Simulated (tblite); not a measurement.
**Run report: C$_{2}$H$_{3}$BF$_{2}$, geometry relaxation**

C$_{2}$H$_{3}$BF$_{2}$ (vinyldifluoroborane), computed with GFN2-xTB geometry optimisation, gas phase (tblite 0.8.0).

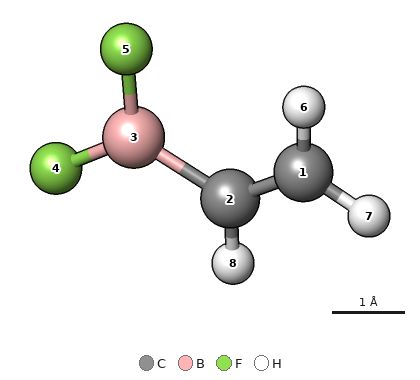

The starting structure (ball-and-stick view, seen at a tilt; atoms are numbered from 1 in the order of the input). Bond lengths as drawn: B–C 1.59 Å, B–F 1.41 to 1.44 Å, C–C 1.30 Å and C–H 1.09 to 1.10 Å.

## Input file
```
{"job": {"kind": "relax", "xc": "GFN2-xTB", "basis": "xTB"}, "charge": 0, "multiplicity": 1}
C     -1.196000     0.261900    -0.185000
C     -0.228100    -0.492900     0.244400
B      1.266800     0.029600     0.406100
F      2.287800    -0.821800     0.871600
F      1.568200     1.396000     0.054400
H     -1.055600     1.300000    -0.477400
H     -2.214800    -0.132700    -0.271400
H     -0.410100    -1.521200     0.552100
```

The first line tells a small driver script what to run in tblite; the rest is the geometry in Å.

Run on 1 CPU thread, shared host.

Launch command:
```bash
OMP_NUM_THREADS=1 python <driver script> task.json out
```

## The program's output
```
step      E/eV     max force
  0    -450.29114    3.397
  1    -450.57654    2.401
  2    -450.72399    1.777
  3    -450.76621    0.687
  4    -450.78489    0.384
  5    -450.78850    0.178
  6    -450.79049    0.128
  7    -450.79143    0.126
  8    -450.79192    0.071
  9    -450.79209    0.038
 10    -450.79220    0.043
 11    -450.79228    0.028
 12    -450.79231    0.012
 13    -450.79231    0.004
```

## Trajectory as extended XYZ (Å, eV, eV/Å), 13 of the 14 frames kept, from step=0 to step=13
```
8
Properties=species:S:1:pos:R:3:forces:R:3 step=0 energy=-450.29114
C    -1.1960    0.2619   -0.1850   -1.9730   0.9590  -0.7060
C    -0.2281   -0.4929    0.2444    2.6000  -0.7640   0.9240
B     1.2668    0.0296    0.4061    1.1730   0.7340  -0.0550
F     2.2878   -0.8218    0.8716   -1.9090   2.1780  -1.0320
F     1.5682    1.3960    0.0544   -0.2550  -3.2540   0.9410
H    -1.0556    1.3000   -0.4774    0.0100  -0.3260   0.0740
H    -2.2148   -0.1327   -0.2714    0.3840   0.2930  -0.0060
H    -0.4101   -1.5212    0.5521   -0.0310   0.1790  -0.1410
8
Properties=species:S:1:pos:R:3:forces:R:3 step=1 energy=-450.57654
C    -1.2242    0.2756   -0.1951    1.8470  -1.3170   0.7860
C    -0.1909   -0.5039    0.2576   -0.8090   1.5880  -0.5430
B     1.2835    0.0401    0.4053    0.0440   0.3170  -0.1340
F     2.2605   -0.7907    0.8568   -0.8520   1.4410  -0.5980
F     1.5646    1.3496    0.0679    0.0490  -2.0970   0.6480
H    -1.0555    1.2954   -0.4763   -0.0160   0.1260  -0.0670
H    -2.2093   -0.1286   -0.2715   -0.3210  -0.0050  -0.0600
H    -0.4106   -1.5186    0.5501    0.0570  -0.0530  -0.0310
8
Properties=species:S:1:pos:R:3:forces:R:3 step=2 energy=-450.72399
C    -1.2111    0.2626   -0.1884    0.8550  -0.2640   0.2660
C    -0.1825   -0.4849    0.2566   -0.5620   0.1850  -0.0920
B     1.2938    0.0511    0.4027   -1.6420  -0.6610  -0.1600
F     2.2314   -0.7501    0.8389    0.5890   0.1750   0.0750
F     1.5633    1.2897    0.0858    0.5940   0.3160   0.0270
H    -1.0557    1.2947   -0.4768   -0.0550  -0.1670   0.0180
H    -2.2112   -0.1262   -0.2725   -0.0160   0.0070  -0.0030
H    -0.4099   -1.5180    0.5484    0.2370   0.4080  -0.1300
8
Properties=species:S:1:pos:R:3:forces:R:3 step=3 energy=-450.76621
C    -1.2022    0.2602   -0.1858   -0.0140   0.0390  -0.0060
C    -0.1872   -0.4834    0.2563   -0.1680  -0.1600   0.0800
B     1.2741    0.0434    0.4006   -0.6380  -0.2470  -0.0670
F     2.2372   -0.7459    0.8390    0.1410   0.3670  -0.0780
F     1.5706    1.2909    0.0870    0.3510  -0.1710   0.1210
H    -1.0563    1.2923   -0.4765   -0.0090  -0.1320   0.0180
H    -2.2111   -0.1259   -0.2726    0.1740   0.0660   0.0170
H    -0.4070   -1.5127    0.5466    0.1630   0.2370  -0.0840
8
Properties=species:S:1:pos:R:3:forces:R:3 step=4 energy=-450.78489
C    -1.1984    0.2590   -0.1844   -0.3390   0.1470  -0.1040
C    -0.1908   -0.4844    0.2581   -0.1010  -0.1540   0.0610
B     1.2544    0.0366    0.3981    0.0350  -0.0350   0.0240
F     2.2384   -0.7308    0.8348    0.0220   0.2170  -0.0620
F     1.5807    1.2794    0.0925    0.1750  -0.0970   0.0590
H    -1.0568    1.2883   -0.4760    0.0330  -0.0350   0.0000
H    -2.2072   -0.1239   -0.2723    0.1230   0.0400   0.0140
H    -0.4022   -1.5053    0.5439    0.0510  -0.0830   0.0090
8
Properties=species:S:1:pos:R:3:forces:R:3 step=5 energy=-450.78850
C    -1.2011    0.2601   -0.1851   -0.1590   0.0670  -0.0420
C    -0.1942   -0.4858    0.2589   -0.1060  -0.0330   0.0100
B     1.2501    0.0344    0.3978    0.0910   0.0450   0.0160
F     2.2391   -0.7240    0.8329    0.0480   0.1030  -0.0240
F     1.5859    1.2753    0.0947    0.1120  -0.0520   0.0310
H    -1.0564    1.2870   -0.4759    0.0350   0.0250  -0.0150
H    -2.2050   -0.1230   -0.2721   -0.0240   0.0000  -0.0050
H    -0.4004   -1.5053    0.5435    0.0040  -0.1550   0.0280
8
Properties=species:S:1:pos:R:3:forces:R:3 step=6 energy=-450.79049
C    -1.2045    0.2615   -0.1859   -0.0090  -0.0070   0.0100
C    -0.1984   -0.4866    0.2593   -0.0490   0.0090  -0.0010
B     1.2486    0.0340    0.3979    0.0410   0.0410   0.0090
F     2.2409   -0.7184    0.8315    0.0640   0.0180   0.0050
F     1.5911    1.2723    0.0965    0.0720   0.0150   0.0030
H    -1.0555    1.2870   -0.4762    0.0260   0.0530  -0.0220
H    -2.2047   -0.1226   -0.2721   -0.1250  -0.0160  -0.0200
H    -0.3993   -1.5083    0.5438   -0.0190  -0.1130   0.0160
8
Properties=species:S:1:pos:R:3:forces:R:3 step=8 energy=-450.79192
C    -1.2082    0.2623   -0.1862    0.0240  -0.0410   0.0220
C    -0.2026   -0.4880    0.2601    0.0220   0.0050   0.0070
B     1.2491    0.0350    0.3985   -0.0010   0.0080   0.0070
F     2.2451   -0.7142    0.8309    0.0200  -0.0070   0.0050
F     1.5980    1.2718    0.0975    0.0200   0.0180  -0.0070
H    -1.0539    1.2888   -0.4773   -0.0030  -0.0140   0.0000
H    -2.2100   -0.1226   -0.2732   -0.0650   0.0200  -0.0200
H    -0.3994   -1.5143    0.5443   -0.0170   0.0110  -0.0140
8
Properties=species:S:1:pos:R:3:forces:R:3 step=9 energy=-450.79209
C    -1.2085    0.2617   -0.1858   -0.0010  -0.0250   0.0100
C    -0.2026   -0.4882    0.2604    0.0180   0.0000   0.0070
B     1.2495    0.0354    0.3988    0.0030   0.0030   0.0070
F     2.2461   -0.7138    0.8310    0.0060   0.0000   0.0000
F     1.5992    1.2722    0.0975    0.0110   0.0060  -0.0040
H    -1.0537    1.2888   -0.4775   -0.0080  -0.0360   0.0080
H    -2.2120   -0.1222   -0.2738   -0.0200   0.0290  -0.0140
H    -0.3999   -1.5150    0.5442   -0.0090   0.0230  -0.0150
8
Properties=species:S:1:pos:R:3:forces:R:3 step=10 energy=-450.79220
C    -1.2088    0.2608   -0.1854   -0.0190  -0.0070   0.0000
C    -0.2023   -0.4883    0.2607    0.0070  -0.0010   0.0050
B     1.2500    0.0358    0.3991    0.0080   0.0020   0.0050
F     2.2468   -0.7137    0.8310   -0.0020   0.0040  -0.0020
F     1.6002    1.2725    0.0974    0.0050  -0.0030  -0.0020
H    -1.0537    1.2881   -0.4774   -0.0080  -0.0410   0.0110
H    -2.2138   -0.1214   -0.2744    0.0110   0.0280  -0.0070
H    -0.4003   -1.5150    0.5438   -0.0010   0.0180  -0.0100
8
Properties=species:S:1:pos:R:3:forces:R:3 step=11 energy=-450.79228
C    -1.2091    0.2599   -0.1851   -0.0190   0.0030  -0.0050
C    -0.2020   -0.4883    0.2610   -0.0030  -0.0010   0.0020
B     1.2503    0.0361    0.3994    0.0070   0.0010   0.0020
F     2.2473   -0.7134    0.8310   -0.0050   0.0040  -0.0010
F     1.6011    1.2726    0.0973    0.0010  -0.0060  -0.0010
H    -1.0539    1.2868   -0.4771   -0.0060  -0.0260   0.0080
H    -2.2149   -0.1202   -0.2750    0.0200   0.0170  -0.0020
H    -0.4007   -1.5147    0.5433    0.0040   0.0070  -0.0030
8
Properties=species:S:1:pos:R:3:forces:R:3 step=12 energy=-450.79231
C    -1.2094    0.2596   -0.1850   -0.0080   0.0040  -0.0030
C    -0.2020   -0.4882    0.2611   -0.0040   0.0000   0.0010
B     1.2504    0.0362    0.3996    0.0030   0.0010   0.0000
F     2.2474   -0.7132    0.8310   -0.0030   0.0010   0.0000
F     1.6015    1.2726    0.0972    0.0000  -0.0030  -0.0010
H    -1.0541    1.2859   -0.4769   -0.0030  -0.0070   0.0030
H    -2.2151   -0.1195   -0.2753    0.0100   0.0060  -0.0010
H    -0.4008   -1.5145    0.5430    0.0050  -0.0010   0.0000
8
Properties=species:S:1:pos:R:3:forces:R:3 step=13 energy=-450.79231
C    -1.2095    0.2596   -0.1850   -0.0010   0.0010  -0.0010
C    -0.2020   -0.4882    0.2611   -0.0010   0.0000   0.0010
B     1.2504    0.0362    0.3996    0.0000   0.0010   0.0000
F     2.2474   -0.7132    0.8310   -0.0020  -0.0010   0.0010
F     1.6015    1.2725    0.0972    0.0000  -0.0010  -0.0020
H    -1.0541    1.2857   -0.4768   -0.0020   0.0010   0.0010
H    -2.2150   -0.1193   -0.2753    0.0010   0.0020  -0.0010
H    -0.4007   -1.5144    0.5430    0.0040  -0.0020   0.0000
```

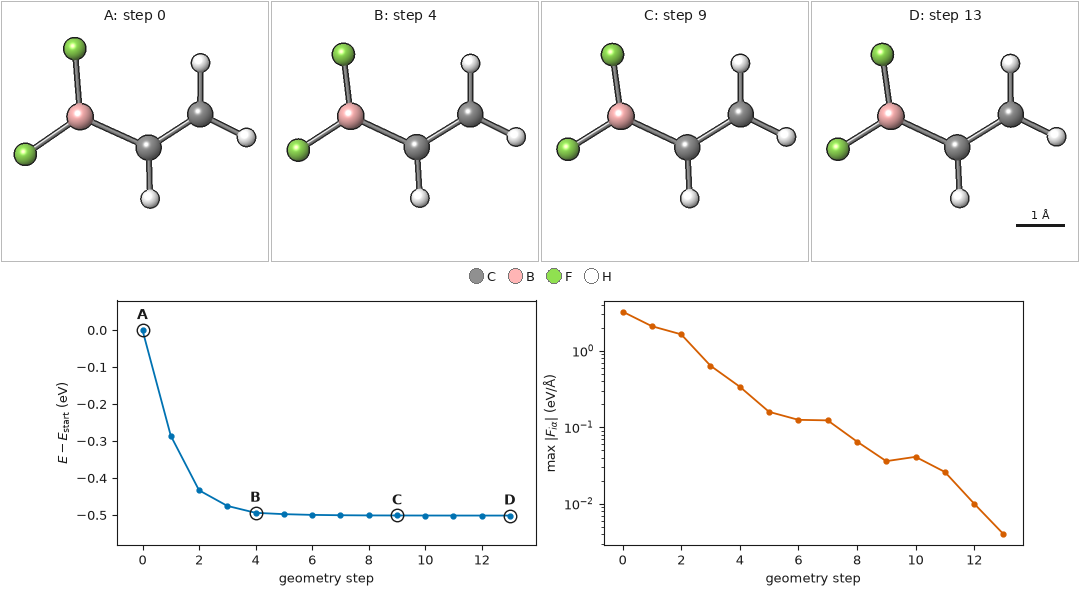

Frames of the relaxation (ball-and-stick view, seen at a tilt) above the curves, on which the letters mark them (steps are counted from 0).

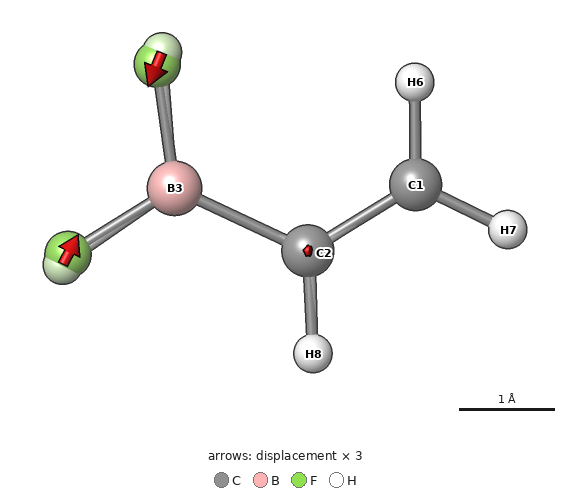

Start (faint) and end (solid) with the displacements as red arrows, magnified 3 times (ball-and-stick view, seen at a tilt). The two geometries are laid on each other by the best rigid fit. Over 13 geometry steps the energy falls by 0.501 eV. Largest force component: 3.3 eV/Å at the start, 0.004 eV/Å at the end. F5 moves most after the best rigid fit: 0.13 Å. By element the largest moves are F 0.13 Å, C 0.03 Å, B 0.02 Å, H 0.01 Å. Distances before and after: B3–F5 1.443 → 1.320 Å, B3–F4 1.409 → 1.320 Å, C2–B3 1.592 → 1.550 Å, C1–C2 1.300 → 1.332 Å. Among the angles that change: F4–B3–F5 120.1° → 113.9°, C2–B3–F5 118.8° → 123.1°, C1–C2–H8 121.1° → 118.7°. (Atoms are counted from 1 in the order of the input.)

## Summary

| quantity | value |
| --- | --- |
| outcome | converged |
| total energy | −450.7923 eV |
| peak memory | 0.19 GiB |

Cost: the GFN2-xTB geometry optimisation behind this (8 atoms in its input) took 0.04 s on one thread of Arm Neoverse V1. The machine was shared, so the time is rough.
